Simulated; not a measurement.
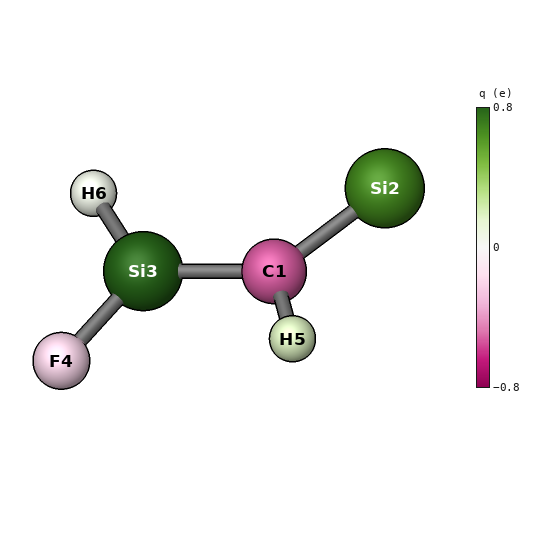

Atoms are coloured by their Mulliken charges. State: charge +1, singlet. The computed structure is the end point of a PBE-D4/def2-SVP optimisation. No frequency run is at hand to confirm it as a minimum. Properties computed with RKS PBE-D4/def2-SVP.

Give the Mulliken charges atom by atom.

```json
{"atom": "C1", "value (e)": "−0.52"}
{"atom": "Si2", "value (e)": "0.68"}
{"atom": "Si3", "value (e)": "0.80"}
{"atom": "F4", "value (e)": "−0.19"}
{"atom": "H5", "value (e)": "0.19"}
{"atom": "H6", "value (e)": "0.05"}
```

Mulliken values depend strongly on the basis set and can even reverse the polarity of a bond.

Timing: the run behind this (6 atoms in its input) took 29 s (wall time) on 2 threads of Arm Neoverse V2. The host was shared with other jobs. The program was a development build.
